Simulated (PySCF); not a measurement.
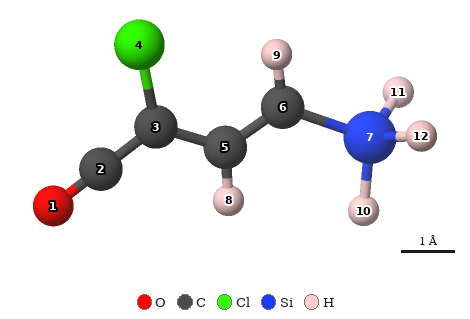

Fig. 1: The input geometry (ball-and-stick view, seen at a tilt; atoms are numbered from 1 in the order of the input). Bond lengths as drawn: C–C 1.33 to 1.45 Å, C–Cl 1.74 Å, C–H 1.10 Å, C–O 1.16 Å, C–Si 1.86 Å and H–Si 1.50 Å.

## C$_{4}$H$_{5}$ClOSi: core-level calculation

System: C$_{4}$H$_{5}$ClOSi.
Method: delta-SCF UKS PBE0, pcX-2 on the ionised atom, pcseg-1 elsewhere, spin-free X2C (PySCF 2.14.0).

Figures and captions count atoms from 1; the log counts them from 0 in places.

### Input file
```
{"job": {"kind": "xps", "xc": "PBE0"}, "charge": 0, "multiplicity": 1}
O      3.890319    -0.183613    -1.152078
C      2.938243    -0.247082    -0.496742
C      1.839239    -0.317322     0.255089
Cl     2.097375    -0.778090     1.910944
C      0.513658    -0.023899    -0.255613
C     -0.624874    -0.065084     0.462075
Si    -2.290164     0.334581    -0.264049
H      0.489648     0.250251    -1.317516
H     -0.545525    -0.343781     1.520084
H     -2.112845     0.684001    -1.708262
H     -3.226732    -0.827755    -0.155097
H     -2.928426     1.489569     0.442347
```

The first line tells a small driver script what to run in PySCF; the rest is the geometry in Å.

Run on 1 CPU thread, shared host.

Launched with:
```bash
OMP_NUM_THREADS=1 python <driver script> task.json out
```

### What the program printed
```
ground state, core basis on atom 0 (O), 162 functions
  cycle   1  E = -981.51211035  |g| = 7.36e-01
  cycle   2  E = -981.07023080  |g| = 1.69e+00
  cycle   3  E = -981.61875454  |g| = 1.78e-01
  cycle   4  E = -981.62519445  |g| = 1.00e-01
  cycle   5  E = -981.62770232  |g| = 2.00e-02
  cycle   6  E = -981.62779204  |g| = 8.42e-03
  cycle   7  E = -981.62780887  |g| = 1.97e-03
  cycle   8  E = -981.62781141  |g| = 6.86e-04
  cycle   9  E = -981.62781051  |g| = 1.97e-04
  E(ground) = -981.62827820 Eh
hole in O 1s of atom 0
  cycle   1  E = -960.94894081  |g| = 2.23e+00
[... 132 cycles left out ...]
  cycle  10  E = -913.89113879  |g| = 4.23e-04
  E(ion) = -913.89166668 Eh   <S^2> = 0.7519   hole on atom = 1.000   binding energy = 1844.204 eV
hole in Si 2p of atom 6
  cycle   1  E = -977.41967976  |g| = 1.22e+00
  cycle   2  E = -977.41560953  |g| = 9.38e-01
  cycle   3  E = -977.71332785  |g| = 2.41e-01
  cycle   4  E = -977.74314628  |g| = 1.21e-01
  cycle   5  E = -977.75048594  |g| = 3.71e-02
  cycle   6  E = -977.75121894  |g| = 8.13e-03
  cycle   7  E = -977.75125439  |g| = 2.33e-03
  cycle   8  E = -977.75125776  |g| = 9.58e-04
  cycle   9  E = -977.75125731  |g| = 4.32e-04
  E(ion) = -977.75178253 Eh   <S^2> = 0.7529   hole on atom = 1.002   binding energy = 106.482 eV
  2p3/2 = 106.267 eV   2p1/2 = 106.883 eV
```

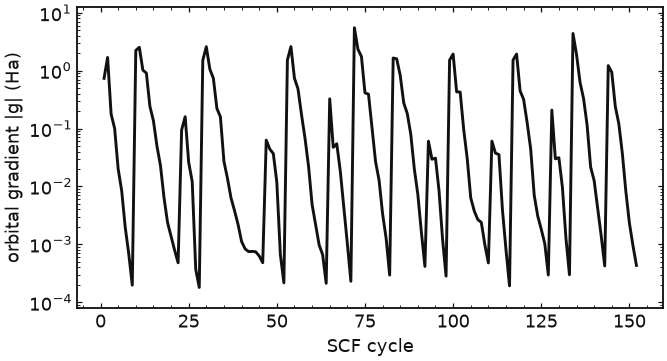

Fig. 2: Convergence of the self-consistent field: orbital gradient |g| against the SCF cycle. All cycles printed in the log are drawn one after another.

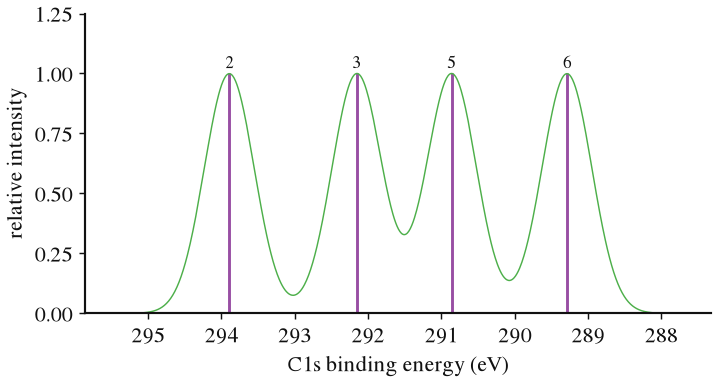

Fig. 3: C1s binding energies by ΔSCF of the atoms computed, labelled by atom number, with a Gaussian envelope of 0.8 eV full width. They run from 289.29 eV (atom 6) to 293.89 eV (atom 2).

### Results in brief

- outcome: converged
- wall time: 2.7 min
- peak memory: 0.77 GiB

Hardware: one thread of Arm Neoverse N1. The machine was shared with other jobs.
